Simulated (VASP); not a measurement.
## Geometry relaxation, with input and output: Ta$_{2}$Bi$_{2}$O (part 1 of 6)

- system: Ta$_{2}$Bi$_{2}$O (P4mm, 5 atoms in the cell)
- method: Kohn-Sham DFT of a periodic cell, PBE, VASP PAW PBE potentials, recommended, no spin polarisation (VASP 6.6.1)

The structure was built on a prototype by a generator; it need not be a known phase. The run did not end well.

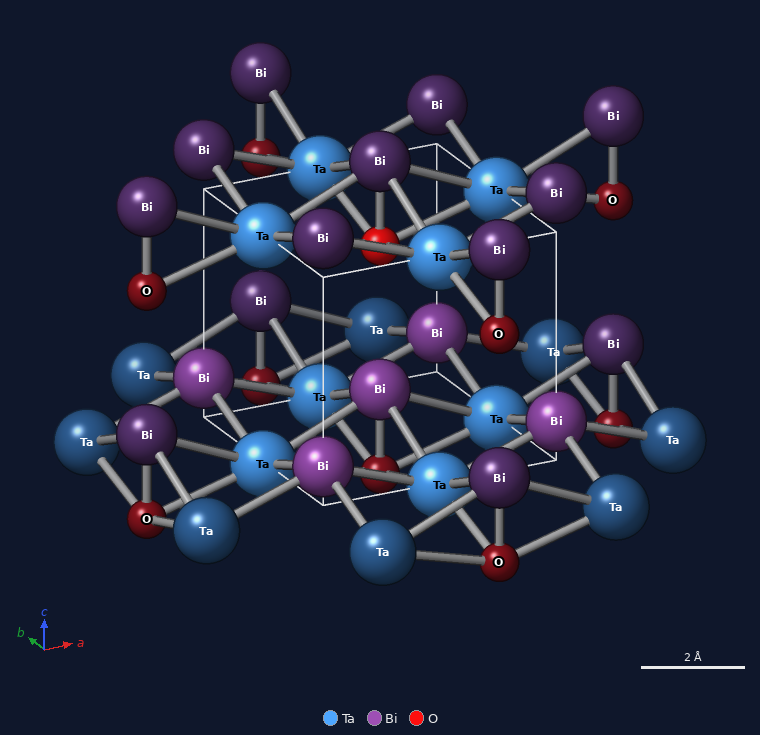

**Figure 1.** The structure as given in the input (ball-and-stick view of the cell of the calculation, seen at an oblique angle; neighbours outside the cell are drawn fainter). An atom can appear more than once, as a periodic image.

### Outcome

| quantity | value |
| --- | --- |
| outcome | not converged |
| space group (tolerance 0.01 Å) | P4mm (99) |
| electrons treated | 58 |
| free energy | −35.7696 eV |
| gap on the k-point mesh | none (metallic) |
| pressure | 1.41 GPa |
| final volume | 103.11 Å³ |
| largest force (length of the vector) at the end | 0.532 eV/Å |
| final cell | a = 4.310 Å, b = 4.310 Å, c = 5.552 Å, α = 90.00°, β = 90.00°, γ = 90.00° |
| hardware | 1 thread of Intel Xeon (Sapphire Rapids), 64 GiB of memory available, shared host |
| wall time | 4.7 min |
| peak memory | 0.19 GiB |

The run did not converge. Its last values are not results.

### INCAR
```
SYSTEM = Ta2Bi2O
PREC     = Normal         ! precision mode
ENCUT    = 520            ! plane-wave cutoff, eV
EDIFF    = 1E-4           ! SCF threshold, eV
ISMEAR   = 0              ! smearing method
SIGMA    = 0.15           ! smearing width, eV
LREAL    = .False.        ! projectors in reciprocal space
LASPH    = .True.         ! aspherical terms in the spheres
NELM     = 60             ! most SCF steps
ALGO     = Fast           ! electronic algorithm
ISIF     = 3              ! what is computed and relaxed
LWAVE    = .False.        ! write WAVECAR
LCHARG   = .False.        ! write CHGCAR
GGA      = PE             ! functional
IBRION   = 2              ! ionic algorithm
NSW      = 24             ! ionic steps
EDIFFG   = -0.08          ! ionic threshold
```

### KPOINTS
```
Automatic mesh
0
Gamma
  3 3 3
  0 0 0
```

### POSCAR
```
Ta2Bi2O
1.0
    5.1220324500      0.0000000000      0.0000000000
    0.0000000000      5.1220324500      0.0000000000
    0.0000000000      0.0000000000      4.8183155700
Ta Bi O
2 2 1
Direct
    0.5000000000      0.0000000000      0.9889184900
    0.0000000000      0.5000000000      0.9889184900
    0.5000000000      0.5000000000      0.2156748300
    0.0000000000      0.0000000000      0.1709697200
    0.5000000000      0.5000000000      0.8461378400
```

Command:
```bash
cat potpaw_PBE.64/Ta_pv/POTCAR potpaw_PBE.64/Bi_d/POTCAR potpaw_PBE.64/O/POTCAR > POTCAR
mpirun -np 1 vasp_std > vasp.out
```

### OSZICAR
```
N       E                     dE             d eps       ncg     rms          rms(c)
DAV:   1     0.690546580100E+03    0.69055E+03   -0.31001E+04   408   0.196E+03
DAV:   2     0.447909807712E+02   -0.64576E+03   -0.63661E+03   432   0.539E+02
DAV:   3    -0.275450515036E+02   -0.72336E+02   -0.70460E+02   472   0.187E+02
DAV:   4    -0.327439722209E+02   -0.51989E+01   -0.50848E+01   520   0.442E+01
DAV:   5    -0.329491018527E+02   -0.20513E+00   -0.20216E+00   544   0.862E+00    0.166E+01
RMM:   6    -0.291468625368E+02    0.38022E+01   -0.21525E+01   476   0.166E+01    0.807E+00
RMM:   7    -0.288021581166E+02    0.34470E+00   -0.32579E+00   482   0.852E+00    0.390E+00
RMM:   8    -0.287963913757E+02    0.57667E-02   -0.11945E+00   531   0.458E+00    0.121E+00
RMM:   9    -0.287938732398E+02    0.25181E-02   -0.23600E-01   492   0.226E+00    0.695E-01
RMM:  10    -0.288016615785E+02   -0.77883E-02   -0.94910E-02   611   0.118E+00    0.209E-01
RMM:  11    -0.288041077445E+02   -0.24462E-02   -0.36376E-02   523   0.578E-01    0.110E-01
RMM:  12    -0.288050079718E+02   -0.90023E-03   -0.14147E-02   497   0.329E-01    0.460E-02
RMM:  13    -0.288057747407E+02   -0.76677E-03   -0.81999E-03   393   0.173E-01    0.230E-02
RMM:  14    -0.288061629814E+02   -0.38824E-03   -0.40441E-03   297   0.105E-01    0.112E-02
RMM:  15    -0.288063802206E+02   -0.21724E-03   -0.22486E-03   258   0.733E-02    0.555E-03
RMM:  16    -0.288066344238E+02   -0.25420E-03   -0.25663E-03   255   0.623E-02    0.780E-03
RMM:  17    -0.288067169678E+02   -0.82544E-04   -0.88429E-04   234   0.512E-02
   1 F= -.28806717E+02 E0= -.28785884E+02  d E =-.288067E+02
       N       E                     dE             d eps       ncg     rms          rms(c)
DAV:   1    -0.394443671706E+02   -0.10638E+02   -0.63234E+03   458   0.789E+02    0.513E+01
RMM:   2     0.143386884013E+02    0.53783E+02   -0.83787E+02   582   0.190E+02    0.171E+01
RMM:   3     0.892801014188E+01   -0.54107E+01   -0.19910E+02   568   0.129E+02    0.119E+01
RMM:   4     0.851976603625E+01   -0.40824E+00   -0.36917E+01   572   0.608E+01    0.789E+00
RMM:   5     0.759555305699E+01   -0.92421E+00   -0.24708E+01   580   0.340E+01    0.397E+00
RMM:   6     0.731860999991E+01   -0.27694E+00   -0.75373E+00   582   0.242E+01    0.178E+00
RMM:   7     0.681661430063E+01   -0.50200E+00   -0.71624E+00   618   0.182E+01    0.158E+00
RMM:   8     0.650120765921E+01   -0.31541E+00   -0.52451E+00   591   0.142E+01    0.103E+00
RMM:   9     0.618516149426E+01   -0.31605E+00   -0.45332E+00   575   0.128E+01    0.663E-01
RMM:  10     0.592844676964E+01   -0.25671E+00   -0.34987E+00   618   0.112E+01    0.560E-01
RMM:  11     0.569583193236E+01   -0.23261E+00   -0.30600E+00   618   0.993E+00    0.374E-01
RMM:  12     0.542731840381E+01   -0.26851E+00   -0.32013E+00   602   0.919E+00    0.514E-01
RMM:  13     0.521603854112E+01   -0.21128E+00   -0.25413E+00   623   0.796E+00    0.791E-01
RMM:  14     0.499450513117E+01   -0.22153E+00   -0.25355E+00   555   0.729E+00    0.104E+00
RMM:  15     0.484717617596E+01   -0.14733E+00   -0.19553E+00   565   0.675E+00    0.113E+00
RMM:  16     0.470404781294E+01   -0.14313E+00   -0.18643E+00   560   0.637E+00    0.120E+00
RMM:  17     0.462045675022E+01   -0.83591E-01   -0.14138E+00   593   0.600E+00    0.112E+00
RMM:  18     0.446218111354E+01   -0.15828E+00   -0.15918E+00   542   0.538E+00    0.135E+00
RMM:  19     0.437343493933E+01   -0.88746E-01   -0.11083E+00   538   0.492E+00    0.146E+00
RMM:  20     0.426666706001E+01   -0.10677E+00   -0.12066E+00   481   0.455E+00    0.160E+00
RMM:  21     0.419405759311E+01   -0.72609E-01   -0.91325E-01   476   0.423E+00    0.170E+00
RMM:  22     0.410932056562E+01   -0.84737E-01   -0.97363E-01   460   0.396E+00    0.181E+00
RMM:  23     0.401452020734E+01   -0.94800E-01   -0.85683E-01   493   0.374E+00    0.196E+00
RMM:  24     0.390830736938E+01   -0.10621E+00   -0.90198E-01   513   0.355E+00    0.214E+00
RMM:  25     0.387385754631E+01   -0.34450E-01   -0.58576E-01   482   0.329E+00    0.219E+00
RMM:  26     0.382897908621E+01   -0.44878E-01   -0.65940E-01   485   0.310E+00    0.225E+00
RMM:  27     0.377849962162E+01   -0.50479E-01   -0.53414E-01   458   0.289E+00    0.233E+00
RMM:  28     0.372795994266E+01   -0.50540E-01   -0.54155E-01   418   0.271E+00    0.242E+00
RMM:  29     0.367519298291E+01   -0.52767E-01   -0.46812E-01   450   0.258E+00    0.252E+00
RMM:  30     0.363680708890E+01   -0.38386E-01   -0.44307E-01   427   0.242E+00    0.259E+00
RMM:  31     0.359902638386E+01   -0.37781E-01   -0.38834E-01   395   0.228E+00    0.266E+00
RMM:  32     0.356733431257E+01   -0.31692E-01   -0.36126E-01   410   0.216E+00    0.273E+00
RMM:  33     0.353676054593E+01   -0.30574E-01   -0.32128E-01   418   0.205E+00    0.278E+00
RMM:  34     0.352285556032E+01   -0.13905E-01   -0.28264E-01   464   0.196E+00    0.282E+00
RMM:  35     0.348790764442E+01   -0.34948E-01   -0.28574E-01   449   0.186E+00    0.289E+00
RMM:  36     0.344580743023E+01   -0.42100E-01   -0.27640E-01   477   0.179E+00    0.297E+00
RMM:  37     0.342467961700E+01   -0.21128E-01   -0.22220E-01   440   0.168E+00    0.302E+00
RMM:  38     0.340458793246E+01   -0.20092E-01   -0.22545E-01   391   0.159E+00    0.307E+00
RMM:  39     0.338646213614E+01   -0.18126E-01   -0.19200E-01   385   0.151E+00    0.311E+00
RMM:  40     0.336834531048E+01   -0.18117E-01   -0.19276E-01   386   0.144E+00    0.315E+00
RMM:  41     0.335262137318E+01   -0.15724E-01   -0.16587E-01   382   0.138E+00    0.319E+00
RMM:  42     0.333714125065E+01   -0.15480E-01   -0.16601E-01   376   0.131E+00    0.323E+00
RMM:  43     0.332358996535E+01   -0.13551E-01   -0.14394E-01   383   0.126E+00    0.326E+00
RMM:  44     0.330987451055E+01   -0.13715E-01   -0.14484E-01   367   0.120E+00    0.330E+00
RMM:  45     0.329770220862E+01   -0.12172E-01   -0.12571E-01   360   0.115E+00    0.333E+00
RMM:  46     0.328513034027E+01   -0.12572E-01   -0.12826E-01   356   0.110E+00    0.336E+00
RMM:  47     0.333064357835E+01    0.45513E-01   -0.85422E-02   505   0.115E+00    0.331E+00
RMM:  48     0.333049565675E+01   -0.14792E-03   -0.11411E-01   458   0.104E+00    0.332E+00
RMM:  49     0.331968389109E+01   -0.10812E-01   -0.80801E-02   448   0.968E-01    0.334E+00
RMM:  50     0.331536963688E+01   -0.43143E-02   -0.97342E-02   442   0.922E-01    0.336E+00
RMM:  51     0.330645936987E+01   -0.89103E-02   -0.76401E-02   434   0.888E-01    0.338E+00
RMM:  52     0.328930161383E+01   -0.17158E-01   -0.88930E-02   483   0.908E-01    0.341E+00
RMM:  53     0.327840295296E+01   -0.10899E-01   -0.67244E-02   448   0.837E-01    0.344E+00
RMM:  54     0.329779621740E+01    0.19393E-01   -0.67679E-02   486   0.832E-01    0.342E+00
RMM:  55     0.329155705509E+01   -0.62392E-02   -0.67330E-02   428   0.770E-01    0.343E+00
RMM:  56     0.328599056395E+01   -0.55665E-02   -0.60842E-02   394   0.723E-01    0.344E+00
RMM:  57     0.329801519349E+01    0.12025E-01   -0.66211E-02   573   0.867E-01    0.342E+00
RMM:  58     0.336248552533E+01    0.64470E-01   -0.54225E-02   556   0.843E-01    0.331E+00
RMM:  59     0.339028058981E+01    0.27795E-01   -0.51193E-02   488   0.766E-01    0.326E+00
RMM:  60     0.339853410731E+01    0.82535E-02   -0.42961E-02   468   0.706E-01
   2 F= 0.33985341E+01 E0= 0.34427556E+01  d E =0.322053E+02
       N       E                     dE             d eps       ncg     rms          rms(c)
DAV:   1    -0.555685238469E+02   -0.58959E+02   -0.18853E+03   652   0.273E+02    0.249E+01
RMM:   2    -0.251615243378E+02    0.30407E+02   -0.13740E+02   479   0.698E+01    0.886E+00
RMM:   3    -0.262977012705E+02   -0.11362E+01   -0.40339E+01   512   0.305E+01    0.964E+00
RMM:   4    -0.285786350159E+02   -0.22809E+01   -0.15927E+01   483   0.202E+01    0.926E+00
RMM:   5    -0.268773077618E+02    0.17013E+01   -0.33726E+00   526   0.116E+01    0.546E+00
RMM:   6    -0.264635687915E+02    0.41374E+00   -0.40761E+00   521   0.721E+00    0.885E-01
RMM:   7    -0.266356559864E+02   -0.17209E+00   -0.19043E+00   605   0.373E+00    0.122E+00
RMM:   8    -0.266189550918E+02    0.16701E-01    0.21471E-02   518   0.230E+00    0.570E-01
RMM:   9    -0.266614745059E+02   -0.42519E-01   -0.49543E-01   534   0.155E+00    0.151E-01
RMM:  10    -0.266731011191E+02   -0.11627E-01   -0.12146E-01   526   0.120E+00    0.121E-01
RMM:  11    -0.266873028089E+02   -0.14202E-01   -0.14551E-01   466   0.975E-01    0.180E-01
RMM:  12    -0.266968104751E+02   -0.95077E-02   -0.82154E-02   407   0.888E-01    0.365E-01
RMM:  13    -0.266969847061E+02   -0.17423E-03   -0.36212E-02   444   0.869E-01    0.294E-01
RMM:  14    -0.267011319368E+02   -0.41472E-02   -0.49451E-02   409   0.786E-01    0.321E-01
RMM:  15    -0.267027178131E+02   -0.15859E-02   -0.17134E-02   336   0.726E-01    0.397E-01
RMM:  16    -0.267041470039E+02   -0.14292E-02   -0.21393E-02   350   0.710E-01    0.423E-01
RMM:  17    -0.267056099642E+02   -0.14630E-02   -0.93849E-03   315   0.672E-01    0.529E-01
RMM:  18    -0.267065827050E+02   -0.97274E-03   -0.12012E-02   253   0.664E-01    0.583E-01
RMM:  19    -0.267093169966E+02   -0.27343E-02   -0.13386E-02   321   0.654E-01    0.707E-01
RMM:  20    -0.267081066664E+02    0.12103E-02   -0.11888E-02   357   0.654E-01    0.719E-01
RMM:  21    -0.267056907710E+02    0.24159E-02   -0.10877E-02   402   0.644E-01    0.715E-01
RMM:  22    -0.267064994047E+02   -0.80863E-03   -0.38029E-03   260   0.613E-01    0.783E-01
RMM:  23    -0.267074757129E+02   -0.97631E-03   -0.76355E-03   233   0.591E-01    0.857E-01
RMM:  24    -0.267077014250E+02   -0.22571E-03   -0.47082E-03   219   0.588E-01    0.915E-01
RMM:  25    -0.267086212915E+02   -0.91987E-03   -0.87202E-03   215   0.579E-01    0.985E-01
RMM:  26    -0.267084691523E+02    0.15214E-03    0.14630E-03   206   0.576E-01    0.105E+00
RMM:  27    -0.267090063441E+02   -0.53719E-03   -0.75213E-03   202   0.567E-01    0.111E+00
RMM:  28    -0.267083262866E+02    0.68006E-03    0.54483E-03   237   0.563E-01    0.117E+00
RMM:  29    -0.267085032827E+02   -0.17700E-03   -0.36805E-03   207   0.550E-01    0.123E+00
RMM:  30    -0.267075130117E+02    0.99027E-03    0.82402E-03   210   0.543E-01    0.129E+00
RMM:  31    -0.267074144444E+02    0.98567E-04   -0.38746E-04   203   0.533E-01
   3 F= -.26707414E+02 E0= -.26670773E+02  d E =0.209930E+01
       N       E                     dE             d eps       ncg     rms          rms(c)
DAV:   1    -0.311665491099E+02   -0.44590E+01   -0.55164E+01   488   0.269E+01    0.344E+00
RMM:   2    -0.309386240918E+02    0.22793E+00   -0.32623E+00   489   0.875E+00    0.127E+00
RMM:   3    -0.309970079377E+02   -0.58384E-01   -0.11417E+00   548   0.448E+00    0.112E+00
RMM:   4    -0.309949694890E+02    0.20384E-02   -0.24117E-01   544   0.205E+00    0.549E-01
RMM:   5    -0.309968288948E+02   -0.18594E-02   -0.11640E-01   500   0.164E+00    0.374E-01
RMM:   6    -0.309954205779E+02    0.14083E-02   -0.51091E-02   499   0.958E-01    0.187E-01
RMM:   7    -0.309962157626E+02   -0.79518E-03   -0.13564E-02   533   0.451E-01    0.146E-01
RMM:   8    -0.309960131035E+02    0.20266E-03   -0.66317E-03   436   0.276E-01    0.291E-02
RMM:   9    -0.309963195448E+02   -0.30644E-03   -0.29941E-03   428   0.178E-01    0.579E-02
RMM:  10    -0.309963281535E+02   -0.86087E-05   -0.10771E-03   329   0.986E-02    0.153E-02
RMM:  11    -0.309963713079E+02   -0.43154E-04   -0.52095E-04   282   0.751E-02
   4 F= -.30996371E+02 E0= -.30952789E+02  d E =-.218965E+01
       N       E                     dE             d eps       ncg     rms          rms(c)
DAV:   1    -0.343967810852E+02   -0.34005E+01   -0.53482E+02   452   0.150E+02    0.124E+01
RMM:   2    -0.319310833976E+02    0.24657E+01   -0.23365E+01   438   0.343E+01    0.499E+00
RMM:   3    -0.314187903611E+02    0.51229E+00   -0.55989E+00   488   0.177E+01    0.220E+00
RMM:   4    -0.314836991447E+02   -0.64909E-01   -0.20630E+00   567   0.905E+00    0.139E+00
RMM:   5    -0.314865630484E+02   -0.28639E-02   -0.43127E-01   511   0.431E+00    0.531E-01
RMM:   6    -0.314881043072E+02   -0.15413E-02   -0.83132E-02   559   0.185E+00    0.274E-01
RMM:   7    -0.314899366608E+02   -0.18324E-02   -0.33572E-02   597   0.992E-01    0.179E-01
RMM:   8    -0.314903461034E+02   -0.40944E-03   -0.66082E-03   513   0.471E-01    0.849E-02
RMM:   9    -0.314906575325E+02   -0.31143E-03   -0.38101E-03   463   0.259E-01    0.137E-02
RMM:  10    -0.314906950152E+02   -0.37483E-04   -0.44532E-04   305   0.123E-01
   5 F= -.31490695E+02 E0= -.31465785E+02  d E =-.268398E+01
       N       E                     dE             d eps       ncg     rms          rms(c)
DAV:   1    -0.371081755293E+02   -0.56175E+01   -0.19083E+02   528   0.120E+02    0.146E+01
RMM:   2    -0.328224488456E+02    0.42857E+01   -0.18378E+01   423   0.319E+01    0.551E+00
RMM:   3    -0.322136262740E+02    0.60882E+00   -0.50299E+00   499   0.149E+01    0.222E+00
RMM:   4    -0.322068924925E+02    0.67338E-02   -0.14666E+00   559   0.794E+00    0.115E+00
RMM:   5    -0.322352795120E+02   -0.28387E-01   -0.52569E-01   497   0.453E+00    0.495E-01
RMM:   6    -0.322335402091E+02    0.17393E-02   -0.10351E-01   550   0.225E+00    0.264E-01
RMM:   7    -0.322374940266E+02   -0.39538E-02   -0.47992E-02   564   0.102E+00    0.276E-01
RMM:   8    -0.322365076213E+02    0.98641E-03   -0.13114E-02   467   0.578E-01    0.770E-02
RMM:   9    -0.322369881604E+02   -0.48054E-03   -0.54106E-03   515   0.324E-01    0.419E-02
RMM:  10    -0.322370940610E+02   -0.10590E-03   -0.14071E-03   325   0.160E-01    0.127E-02
RMM:  11    -0.322371523332E+02   -0.58272E-04   -0.60874E-04   274   0.870E-02
   6 F= -.32237152E+02 E0= -.32213598E+02  d E =-.746457E+00
       N       E                     dE             d eps       ncg     rms          rms(c)
DAV:   1    -0.323745674499E+02   -0.13747E+00   -0.41266E+00   556   0.195E+01    0.201E+00
RMM:   2    -0.322887897100E+02    0.85778E-01   -0.30666E-01   425   0.449E+00    0.777E-01
RMM:   3    -0.322771250372E+02    0.11665E-01   -0.10094E-01   510   0.224E+00    0.355E-01
RMM:   4    -0.322762362579E+02    0.88878E-03   -0.32171E-02   580   0.118E+00    0.152E-01
RMM:   5    -0.322765270962E+02   -0.29084E-03   -0.78146E-03   501   0.550E-01    0.559E-02
RMM:   6    -0.322765411242E+02   -0.14028E-04   -0.17729E-03   512   0.286E-01    0.386E-02
RMM:   7    -0.322766128318E+02   -0.71708E-04   -0.58277E-04   335   0.135E-01
   7 F= -.32276613E+02 E0= -.32252120E+02  d E =-.785918E+00
       N       E                     dE             d eps       ncg     rms          rms(c)
DAV:   1    -0.327306876495E+02   -0.45415E+00   -0.16410E+01   532   0.385E+01    0.405E+00
RMM:   2    -0.323823966638E+02    0.34829E+00   -0.12040E+00   428   0.894E+00    0.158E+00
RMM:   3    -0.323332133764E+02    0.49183E-01   -0.39053E-01   507   0.442E+00    0.717E-01
RMM:   4    -0.323289893066E+02    0.42241E-02   -0.11957E-01   567   0.232E+00    0.309E-01
RMM:   5    -0.323305551021E+02   -0.15658E-02   -0.33131E-02   507   0.116E+00    0.116E-01
RMM:   6    -0.323305711113E+02   -0.16009E-04   -0.70791E-03   541   0.597E-01    0.765E-02
RMM:   7    -0.323308392870E+02   -0.26818E-03   -0.22234E-03   507   0.256E-01    0.643E-02
RMM:   8    -0.323307849539E+02    0.54333E-04   -0.72017E-04   363   0.153E-01
   8 F= -.32330785E+02 E0= -.32303968E+02  d E =-.840090E+00
       N       E                     dE             d eps       ncg     rms          rms(c)
DAV:   1    -0.339610437474E+02   -0.16302E+01   -0.64787E+01   518   0.752E+01    0.833E+00
RMM:   2    -0.325288366427E+02    0.14322E+01   -0.49883E+00   429   0.180E+01    0.319E+00
RMM:   3    -0.323344851440E+02    0.19435E+00   -0.16032E+00   506   0.880E+00    0.140E+00
RMM:   4    -0.323215870354E+02    0.12898E-01   -0.45503E-01   556   0.458E+00    0.640E-01
RMM:   5    -0.323307151950E+02   -0.91282E-02   -0.15744E-01   508   0.254E+00    0.268E-01
RMM:   6    -0.323300801522E+02    0.63504E-03   -0.30596E-02   530   0.133E+00    0.155E-01
RMM:   7    -0.323313999828E+02   -0.13198E-02   -0.12724E-02   568   0.626E-01    0.146E-01
RMM:   8    -0.323311371922E+02    0.26279E-03   -0.29294E-03   462   0.337E-01    0.561E-02
RMM:   9    -0.323312055096E+02   -0.68317E-04   -0.13113E-03   442   0.200E-01    0.307E-02
```
